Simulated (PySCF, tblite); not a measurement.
# C₄H₁₂B₂Ge₂: geometry, infrared bands and NMR shifts

What infrared bands and NMR shifts should C₄H₁₂B₂Ge₂ (`C#CB[C@@H]([GeH3])B[CH2][GeH3]`) show?

Computed with tblite 0.8.0 and PySCF 2.14.0, with density-fitted response routines of our own, on a single molecule in the gas phase. Atoms are numbered from 0 throughout.

## (1) The starting structure

20 atoms, charge 0, multiplicity 1; geometry from: force field or distance geometry start.

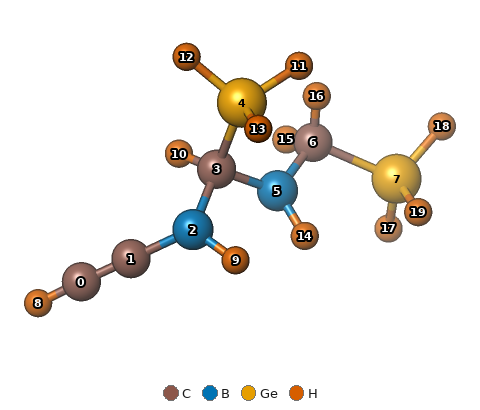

As it starts; carbon brown, boron blue, germanium amber, hydrogen orange, atoms numbered; sticks join atoms by distance.

## (2) Geometry optimisation with GFN2-xTB

Job settings and geometry (Å):

```
{"job": {"kind": "relax", "xc": "GFN2-xTB", "basis": "xTB"}, "charge": 0, "multiplicity": 1}
C      3.800800     2.224600    -0.287000
C      2.900900     1.597600     0.217200
B      1.798900     0.792200     0.903300
C      0.989100    -0.228900    -0.037300
Ge     0.855700    -1.973000     0.857200
B     -0.472700     0.351600    -0.158900
C     -1.541700    -0.413200    -1.027000
Ge    -3.282900     0.307100    -0.477400
H      4.579800     2.802800    -0.735900
H      1.138300     1.225800     1.819300
H      1.490400    -0.298000    -1.018400
H     -0.503200    -2.642700     0.561500
H      1.974600    -2.881800     0.326000
H      1.025700    -1.860300     2.370400
H     -0.828000     1.110600     0.703600
H     -1.336800    -0.163800    -2.083000
H     -1.499100    -1.491400    -0.867400
H     -3.453900     1.643100    -1.207900
H     -4.394400    -0.682700    -0.889400
H     -3.246500     0.591200     1.028100
```

The run is started by

```console
OMP_NUM_THREADS=1 python probes_run.py task.json out
```

One launch serves the whole session: the jobs run in the order shown.

The log of the run:

```text
step      E/eV     max force
  0    -567.44488    1.580
  1    -567.58749    1.404
  2    -567.65783    4.749
  3    -567.81850    1.128
  4    -567.84643    0.535
  5    -567.88003    0.375
  6    -567.89617    0.446
  7    -567.91875    0.368
  8    -567.94028    0.414
  9    -567.96100    0.441
 10    -567.97633    0.333
 11    -567.98917    0.265
 12    -568.00081    0.282
 13    -568.01236    0.348
 14    -568.02373    0.341
 15    -568.03331    0.194
 16    -568.04073    0.210
 17    -568.04690    0.176
 18    -568.05230    0.194
 19    -568.05798    0.236
 20    -568.06474    0.308
 21    -568.07219    0.271
 22    -568.07923    0.210
 23    -568.08489    0.155
 24    -568.08929    0.182
 25    -568.09369    0.230
 26    -568.09889    0.196
 27    -568.10437    0.199
 28    -568.10957    0.158
 29    -568.11439    0.179
 30    -568.11859    0.143
 31    -568.12208    0.145
 32    -568.12476    0.107
 33    -568.12663    0.089
 34    -568.12829    0.088
 35    -568.13017    0.103
 36    -568.13231    0.129
 37    -568.13445    0.132
 38    -568.13635    0.116
 39    -568.13820    0.134
 40    -568.14034    0.123
 41    -568.14294    0.142
 42    -568.14586    0.151
 43    -568.14873    0.134
 44    -568.15131    0.105
 45    -568.15394    0.128
 46    -568.15733    0.170
 47    -568.16189    0.170
 48    -568.16684    0.143
 49    -568.17091    0.138
 50    -568.17404    0.152
 51    -568.17718    0.147
 52    -568.18095    0.170
 53    -568.18453    0.164
 54    -568.18689    0.168
 55    -568.18977    0.125
 56    -568.19229    0.115
 57    -568.19474    0.156
 58    -568.19738    0.122
 59    -568.19918    0.114
 60    -568.20025    0.073
 61    -568.20109    0.065
 62    -568.20183    0.059
 63    -568.20304    0.102
 64    -568.20459    0.128
 65    -568.20645    0.111
 66    -568.20795    0.087
 67    -568.20882    0.049
 68    -568.20931    0.043
 69    -568.20985    0.069
 70    -568.21064    0.076
 71    -568.21160    0.075
 72    -568.21244    0.067
 73    -568.21307    0.059
 74    -568.21369    0.084
 75    -568.21448    0.105
 76    -568.21547    0.110
 77    -568.21663    0.118
 78    -568.21788    0.122
 79    -568.21927    0.080
 80    -568.22066    0.090
 81    -568.22240    0.120
 82    -568.22414    0.099
 83    -568.22639    0.110
 84    -568.22790    0.098
 85    -568.22948    0.129
 86    -568.23055    0.099
 87    -568.23198    0.172
 88    -568.23336    0.089
 89    -568.23448    0.058
 90    -568.23525    0.053
 91    -568.23557    0.040
 92    -568.23609    0.051
 93    -568.23661    0.077
 94    -568.23730    0.095
 95    -568.23805    0.172
 96    -568.23885    0.127
 97    -568.23948    0.057
 98    -568.24003    0.087
 99    -568.24054    0.085
100    -568.24157    0.108
101    -568.24256    0.113
102    -568.24427    0.104
103    -568.24583    0.105
104    -568.24718    0.089
105    -568.24821    0.103
106    -568.24878    0.123
107    -568.24983    0.079
108    -568.25073    0.068
109    -568.25317    0.121
110    -568.25495    0.101
111    -568.25757    0.148
112    -568.25986    0.088
113    -568.26146    0.090
114    -568.26265    0.084
115    -568.26422    0.121
116    -568.26364    0.174
117    -568.26738    0.100
118    -568.26901    0.073
119    -568.27199    0.087
120    -568.27399    0.104
121    -568.27666    0.101
122    -568.27894    0.112
123    -568.27730    0.206
124    -568.28222    0.106
125    -568.28385    0.098
126    -568.28886    0.167
127    -568.29096    0.075
128    -568.29223    0.059
129    -568.29362    0.139
130    -568.29494    0.086
131    -568.29565    0.077
132    -568.29842    0.087
133    -568.30038    0.098
134    -568.30305    0.101
135    -568.30517    0.090
136    -568.30708    0.090
137    -568.30820    0.084
138    -568.30882    0.102
139    -568.30995    0.062
140    -568.31084    0.056
141    -568.31226    0.068
142    -568.31343    0.090
143    -568.31437    0.080
144    -568.31516    0.069
145    -568.31618    0.066
146    -568.31692    0.062
147    -568.31782    0.060
148    -568.31880    0.071
149    -568.31997    0.081
150    -568.32142    0.103
151    -568.32347    0.132
152    -568.32604    0.148
153    -568.32920    0.208
154    -568.33283    0.150
155    -568.33863    0.144
156    -568.34277    0.175
157    -568.34816    0.137
158    -568.35152    0.121
159    -568.35443    0.111
160    -568.35673    0.115
161    -568.35924    0.111
162    -568.36109    0.132
163    -568.36237    0.128
164    -568.36339    0.123
165    -568.36437    0.077
166    -568.36550    0.058
167    -568.36601    0.050
168    -568.36645    0.052
169    -568.36682    0.045
170    -568.36727    0.052
171    -568.36784    0.052
172    -568.36842    0.059
173    -568.36904    0.068
174    -568.36981    0.060
175    -568.37059    0.063
176    -568.37132    0.067
177    -568.37189    0.046
178    -568.37235    0.050
179    -568.37270    0.038
180    -568.37307    0.041
181    -568.37348    0.045
182    -568.37401    0.049
183    -568.37466    0.074
184    -568.37542    0.077
185    -568.37618    0.059
186    -568.37678    0.063
187    -568.37723    0.053
188    -568.37764    0.056
189    -568.37805    0.050
190    -568.37848    0.040
191    -568.37890    0.052
192    -568.37930    0.060
193    -568.37971    0.050
194    -568.38015    0.036
195    -568.38062    0.044
196    -568.38111    0.052
197    -568.38155    0.055
198    -568.38194    0.045
199    -568.38227    0.040
200    -568.38260    0.052
201    -568.38294    0.041
202    -568.38328    0.044
203    -568.38363    0.041
204    -568.38401    0.058
205    -568.38439    0.062
206    -568.38475    0.063
207    -568.38510    0.084
208    -568.38550    0.070
209    -568.38618    0.072
210    -568.38688    0.075
211    -568.38770    0.065
212    -568.38848    0.103
213    -568.38925    0.088
214    -568.38997    0.089
215    -568.39076    0.150
216    -568.39163    0.190
217    -568.39238    0.076
218    -568.39319    0.046
219    -568.39371    0.095
220    -568.39430    0.063
221    -568.39471    0.052
222    -568.39506    0.050
223    -568.39532    0.078
224    -568.39552    0.034
225    -568.39574    0.029
226    -568.39601    0.044
227    -568.39623    0.051
228    -568.39655    0.049
229    -568.39692    0.040
230    -568.39739    0.041
231    -568.39791    0.059
232    -568.39851    0.068
233    -568.39919    0.060
234    -568.39995    0.061
235    -568.40063    0.065
236    -568.40111    0.052
237    -568.40150    0.047
238    -568.40188    0.045
239    -568.40233    0.041
240    -568.40267    0.035
241    -568.40308    0.035
242    -568.40346    0.038
243    -568.40372    0.034
244    -568.40396    0.031
245    -568.40410    0.030
246    -568.40421    0.021
247    -568.40427    0.030
248    -568.40432    0.016
249    -568.40436    0.015
250    -568.40439    0.014
251    -568.40441    0.011
252    -568.40443    0.010
```

Along the way: (not every step is listed)

| step | energy from step 0 (eV) | largest force (eV/Å) |
| --- | --- | --- |
| 0 | 0.0000 | 1.5796 |
| 1 | -0.1426 | 1.4040 |
| 2 | -0.2129 | 4.7488 |
| 3 | -0.3736 | 1.1285 |
| 4 | -0.4016 | 0.5345 |
| 5 | -0.4352 | 0.3752 |
| 6 | -0.4513 | 0.4455 |
| 7 | -0.4739 | 0.3684 |
| 8 | -0.4954 | 0.4144 |
| 31 | -0.6772 | 0.1448 |
| 54 | -0.7420 | 0.1679 |
| 77 | -0.7717 | 0.1181 |
| 100 | -0.7967 | 0.1080 |
| 123 | -0.8324 | 0.2063 |
| 146 | -0.8720 | 0.0622 |
| 169 | -0.9219 | 0.0450 |
| 192 | -0.9344 | 0.0600 |
| 215 | -0.9459 | 0.1500 |
| 238 | -0.9570 | 0.0447 |
| 247 | -0.9594 | 0.0296 |
| 248 | -0.9594 | 0.0164 |
| 249 | -0.9595 | 0.0150 |
| 250 | -0.9595 | 0.0140 |
| 251 | -0.9595 | 0.0107 |
| 252 | -0.9596 | 0.0102 |

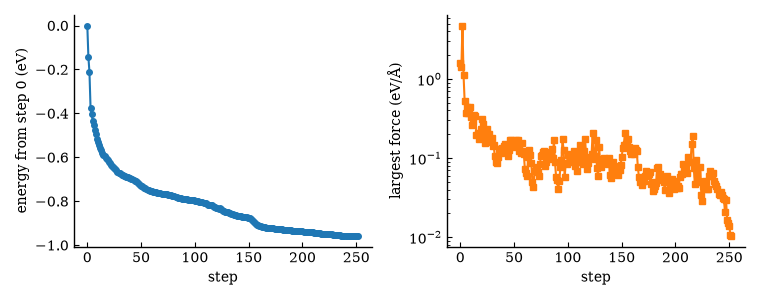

Energy and force, step by step.

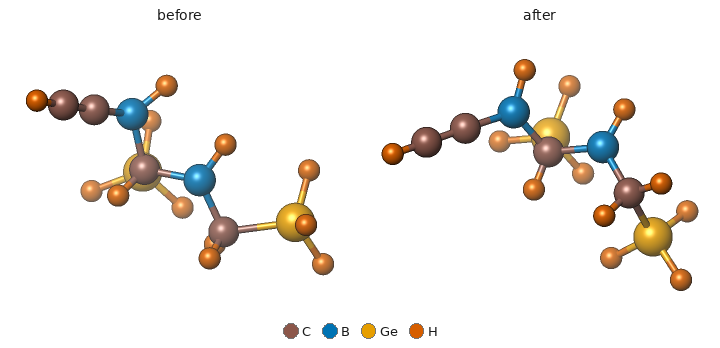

The geometry before (left) and after (right).

Close pairs (by a distance rule), those that changed most:

| bond | before (Å) | after (Å) | change (Å) |
| --- | --- | --- | --- |
| B2–C3 | 1.607 | 1.562 | -0.045 |
| Ge7–H18 | 1.544 | 1.503 | -0.041 |
| Ge4–H11 | 1.544 | 1.505 | -0.039 |
| B2–H9 | 1.210 | 1.174 | -0.036 |
| Ge7–H17 | 1.532 | 1.498 | -0.035 |
| Ge7–H19 | 1.533 | 1.499 | -0.033 |
| Ge4–H12 | 1.536 | 1.506 | -0.031 |
| Ge4–H13 | 1.527 | 1.498 | -0.029 |

The end geometry stands in the next job.

## (3) Infrared spectrum with GFN2-xTB

Job settings and geometry (Å):

```
{"job": {"kind": "ir", "xc": "GFN2-xTB", "basis": "xTB"}, "charge": 0, "multiplicity": 1}
C      3.960475     0.929898    -1.160371
C      3.044698     0.919061    -0.376059
B      1.887409     0.872106     0.583505
C      0.615162     0.046747     0.207938
Ge     0.528858    -1.452716     1.513712
B     -0.693848     0.875524     0.395291
C     -1.690521     1.020383    -0.795365
Ge    -2.780604    -0.624601    -0.934262
H      4.766391     0.948515    -1.836553
H      1.950684     1.459083     1.597843
H      0.691438    -0.410872    -0.784913
H     -0.664807    -2.325630     1.235584
H      1.743214    -2.336209     1.404785
H      0.433671    -1.000937     2.938587
H     -0.944048     1.354825     1.437658
H     -2.384707     1.856102    -0.688208
H     -1.191488     1.121334    -1.761852
H     -3.527302    -0.945712     0.323705
H     -3.802274    -0.473466    -2.026369
H     -1.947552    -1.822756    -1.277692
```

The log of the run:

```text
mode    cm-1     km/mol
  1      20.7      0.10
  2      31.7      0.21
  3      39.3      0.12
  4      95.1      0.16
  5     107.2      0.08
  6     121.2      0.11
  7     138.2      0.19
  8     166.0      0.63
  9     220.6      0.63
 10     247.1      1.19
 11     283.9      0.10
 12     318.5      0.37
 13     412.4      2.91
 14     459.5     33.06
 15     484.1     61.05
 16     491.4     78.55
 17     507.3     25.95
 18     558.3     28.60
 19     591.2     28.68
 20     655.6     21.83
 21     665.7     14.07
 22     716.8     20.86
 23     730.0     65.55
 24     763.0    315.34
 25     773.7     30.25
 26     790.6    810.56
 27     847.3    188.66
 28     858.8    156.81
 29     859.7    155.51
 30     862.8    101.07
 31     908.7     23.95
 32     925.2     27.68
 33     960.6      9.75
 34     990.8      9.43
 35    1025.5     15.71
 36    1077.5    232.39
 37    1090.3     20.87
 38    1120.6     62.98
 39    1168.6    104.77
 40    1236.6    323.21
 41    1442.5      0.35
 42    1919.1    139.74
 43    1942.6    149.79
 44    2001.7    669.87
 45    2031.4    387.29
 46    2045.7    121.48
 47    2052.2    753.21
 48    2194.8     40.36
 49    2598.0     28.82
 50    2607.5    243.78
 51    2895.2     56.38
 52    2939.6     46.76
 53    2951.1     34.77
 54    3358.4      1.86
```

The strongest bands and the atoms that carry them (share of the mass-weighted mode):

```
cm⁻¹  km/mol                                   atoms
 763   315.3  H11 18 %, H13 18 %, H12 16 %, H17 14 %
 791   810.6  H19 19 %, H18 18 %, H17 16 %, H13 12 %
1078   232.4             H15 40 %, C6 21 %, H16 18 %
1237   323.2     H10 31 %, C3 22 %, B5 17 %, B2 15 %
2002   669.9                      H11 47 %, H12 46 %
2031   387.3                      H19 41 %, H18 41 %
2052   753.2            H17 47 %, H19 26 %, H13 21 %
2608   243.8                       H9 69 %, H14 23 %
```

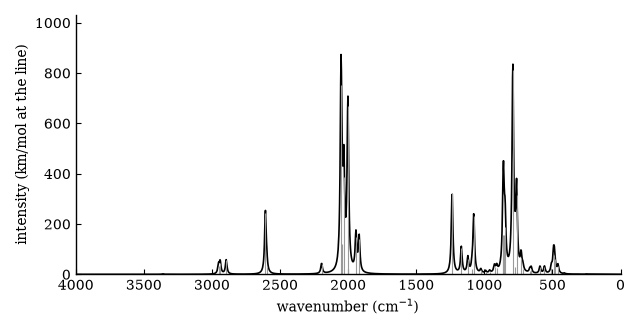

The infrared spectrum from these modes, unscaled. Lines are broadened to a width of 14 cm⁻¹ (Lorentzian).

## (4) Nuclear shieldings: PBE0/pcSseg-1

Settings changed since step 3:

```diff
@@ -1,2 +1,2 @@
-{"job": {"kind": "ir", "xc": "GFN2-xTB", "basis": "xTB"}, "charge": 0, "multiplicity": 1}
+{"job": {"kind": "nmr", "xc": "PBE0", "basis": "pcSseg-1"}, "charge": 0, "multiplicity": 1}
 C      3.960475     0.929898    -1.160371
```

Level: GIAO PBE0/pcSseg-1 NMR shielding, non-relativistic, gas phase.

The log of the run:

```text
coarse grid: 75576 points
cycle   1  E = -4361.8712535177  dE = -7.076e-01  |g| = 1.283e+00  |ddm| = 4.186e+00
cycle   2  E = -4361.7869269779  dE =  8.433e-02  |g| = 1.351e+00  |ddm| = 1.503e+00
cycle   3  E = -4361.9972812165  dE = -2.104e-01  |g| = 2.536e-01  |ddm| = 1.008e+00
cycle   4  E = -4362.0088846841  dE = -1.160e-02  |g| = 1.469e-01  |ddm| = 2.643e-01
cycle   5  E = -4362.0140265449  dE = -5.142e-03  |g| = 2.241e-02  |ddm| = 1.063e-01
cycle   6  E = -4362.0141656852  dE = -1.391e-04  |g| = 4.984e-03  |ddm| = 2.658e-02
cycle   7  E = -4362.0141713652  dE = -5.680e-06  |g| = 1.349e-03  |ddm| = 5.598e-03
final grid: 157792 points
cycle   8  E = -4362.0141541124  dE = -9.486e-09  |g| = 1.602e-03  |ddm| = 4.338e-03
cycle   9  E = -4362.0141536040  dE =  5.085e-07  |g| = 2.196e-03  |ddm| = 3.419e-03
cycle  10  E = -4362.0141546945  dE = -1.090e-06  |g| = 3.843e-04  |ddm| = 1.966e-03
cycle  11  E = -4362.0141547319  dE = -3.745e-08  |g| = 9.072e-05  |ddm| = 3.193e-04
cycle  12  E = -4362.0141547339  dE = -2.006e-09  |g| = 1.126e-05  |ddm| = 7.625e-05
cycle  13  E = -4362.0141547339  dE = -2.183e-11  |g| = 5.126e-06  |ddm| = 1.346e-05
converged SCF energy = -4362.0141547339

GIAO shielding tensors (ppm)
atom      isotropic    diamagn.    paramagn.     s11        s22        s33       span
  0 C       58.103     261.442    -203.340      4.551     26.306    143.452    138.901
  1 C       87.402     254.620    -167.218    -22.687    -11.353    296.248    318.935
  2 B       39.732     190.998    -151.265    -32.858     23.562    128.492    161.350
  3 C      124.368     260.862    -136.494     63.561    136.375    173.167    109.606
  4 Ge    1591.841    2756.112   -1164.272   1503.446   1573.420   1698.656    195.210
  5 B       25.572     190.509    -164.938    -42.571     -1.473    120.759    163.330
  6 C      170.948     255.489     -84.542    143.984    177.242    191.618     47.634
  7 Ge    1575.744    2755.736   -1179.992   1491.825   1560.632   1674.776    182.951
  8 H       27.380      33.332      -5.952     24.678     25.197     32.264      7.587
  9 H       25.218      28.452      -3.234     21.201     25.625     28.828      7.627
 10 H       27.995      37.221      -9.226     24.276     29.650     30.057      5.781
 11 H       27.986      30.264      -2.278     20.276     25.196     38.486     18.210
 12 H       28.030      29.106      -1.076     21.229     23.039     39.823     18.594
 13 H       27.798      29.559      -1.761     21.449     22.406     39.540     18.091
 14 H       24.354      31.045      -6.691     19.065     26.236     27.761      8.696
 15 H       30.180      29.897       0.283     25.453     27.298     37.790     12.336
 16 H       30.418      33.008      -2.589     26.084     28.174     36.997     10.912
 17 H       28.141      29.244      -1.103     21.614     23.451     39.357     17.743
 18 H       27.860      28.330      -0.470     21.289     21.992     40.299     19.010
 19 H       28.102      30.510      -2.407     21.219     24.758     38.329     17.110
```

Run time: 74 s. Hardware: 1 thread of Arm Neoverse V1, shared host; peak memory 1.2 GiB.

The references, computed at this level on geometries of the same kind, shield at (ppm): 1H TMS 31.72, 13C TMS 186.9, 11B BF3·OEt2 100.1, 73Ge GeMe4 1331. Their shielding less the atom's gives the shift. The references are single molecules in the gas phase. Atoms listed in one row are averaged.

| atoms | environment | σ (ppm) | δ (ppm) |
| --- | --- | --- | --- |
| C0 | terminal alkyne carbon | 58.1 | 128.8 |
| C1 | alkyne carbon | 87.4 | 99.5 |
| C3 | sp3 CH bonded to 2 B and Ge | 124.4 | 62.6 |
| C6 | sp3 CH2 bonded to B and Ge | 170.9 | 16.0 |
| H14 | hydrogen on a boron bonded to 2 C | 24.35 | 7.36 |
| H9 | hydrogen on a boron bonded to 2 C | 25.22 | 6.50 |
| H8 | hydrogen on a terminal alkyne carbon | 27.38 | 4.34 |
| H11, H12, H13 | hydrogen on a germanium bonded to C | 27.94 | 3.78 |
| H10 | hydrogen on an sp3 CH bonded to 2 B and Ge | 27.99 | 3.72 |
| H17, H18, H19 | hydrogen on a germanium bonded to C | 28.03 | 3.68 |
| H15 | hydrogen on an sp3 CH2 bonded to B and Ge | 30.18 | 1.54 |
| H16 | hydrogen on an sp3 CH2 bonded to B and Ge | 30.42 | 1.30 |
| B5 | boron bonded to 2 C, H | 25.6 | 74.5 |
| B2 | boron bonded to 2 C, H | 39.7 | 60.3 |
| Ge7 | germanium bonded to C, 3 H | 1576 | -245 |
| Ge4 | germanium bonded to C, 3 H | 1592 | -261 |

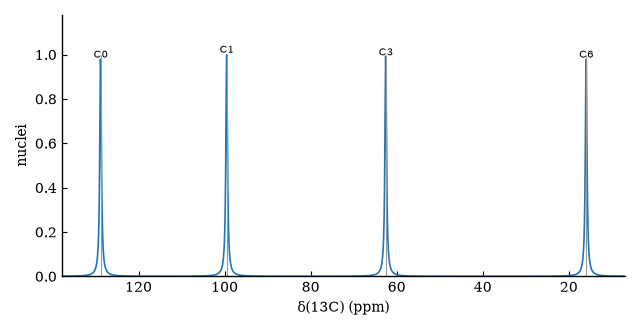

13C lines at the computed shifts, without couplings. Lines are broadened to a width of 0.45 ppm (Lorentzian).

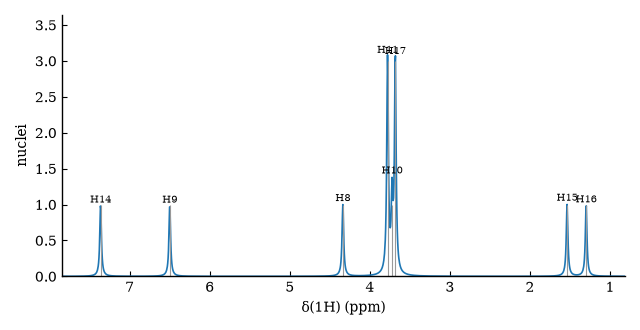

1H lines at the computed shifts, without couplings. Lines are broadened to a width of 0.02 ppm (Lorentzian).

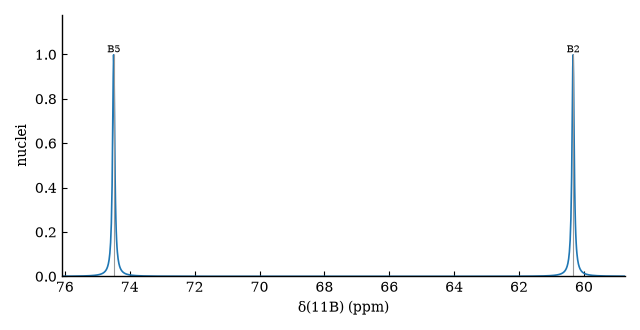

11B lines at the computed shifts, without couplings. Lines are broadened to a width of 0.08 ppm (Lorentzian).

Charges from the same density, by scheme (e):

| atoms | Mulliken | IAO | Hirshfeld | ESP fit |
| --- | --- | --- | --- | --- |
| C0 | -0.24 | -0.18 | -0.07 | -0.27 |
| C1 | -0.03 | -0.12 | -0.11 | -0.28 |
| B2 | 0.40 | 0.12 | 0.14 | 0.52 |
| C3 | -0.85 | -0.56 | -0.22 | -0.45 |
| Ge4 | 0.18 | 0.52 | 0.33 | 0.25 |
| B5 | 0.40 | 0.15 | 0.13 | 0.35 |
| C6 | -0.68 | -0.62 | -0.21 | -0.45 |
| Ge7 | 0.16 | 0.50 | 0.32 | 0.33 |

ESP fit charges:

C0 -0.27; C1 -0.28; B2 0.52; C3 -0.45; Ge4 0.25; B5 0.35; C6 -0.45; Ge7 0.33; H8 0.28; H9 -0.15; H10 0.14; H11 -0.05; H12 -0.05; H13 -0.06; H14 -0.13; H15 0.12; H16 0.13; H17 -0.07; H18 -0.08; H19 -0.08

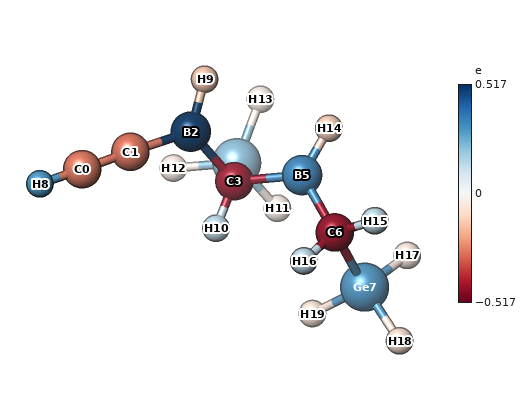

ESP fit charges, as colours on the atoms.

Mayer bond orders: C0–C1 2.46, C1–B2 1.05, B2–C3 0.95, C3–Ge4 0.88, C3–B5 0.96, B5–C6 1.01, C6–Ge7 0.94.

## (5) Summary of results

| quantity | value |
| --- | --- |
| strongest single infrared mode (GFN2-xTB) | 791 cm⁻¹, 811 km/mol |
| zero-point energy (GFN2-xTB) | 81.9 kcal/mol |
| 13C shifts against TMS (PBE0/pcSseg-1) | 128.8, 99.5, 62.6, 16.0 ppm |
| 1H shifts against TMS (PBE0/pcSseg-1, means over atoms taken as alike) | 7.36, 6.50, 4.34, 3.78, 3.72, 3.68, 1.54, 1.30 ppm |
| 11B shifts against BF3·OEt2 (PBE0/pcSseg-1) | 74.5, 60.3 ppm |
| 73Ge shifts against GeMe4 (PBE0/pcSseg-1) | -245, -261 ppm |

**Reading.** The optimisation took 252 steps and gained 0.960 eV; among the close pairs (by a distance rule), B2–C3 changed most, from 1.607 to 1.562 Å. All 54 modes are real, so the xTB geometry is a minimum. The strongest single mode, at 791 cm⁻¹, is spread over several atoms, H19, H18, H17, H13 among them. Unscaled tight-binding wavenumbers are off by several per cent, some by more. Its intensities can rank the bands wrongly. At PBE0/pcSseg-1: The widest tensor belongs to C1: span 319 ppm, with a paramagnetic part of -167 ppm. Spin-orbit coupling is left out, which matters for shieldings and couplings at and beside the heavy atoms.
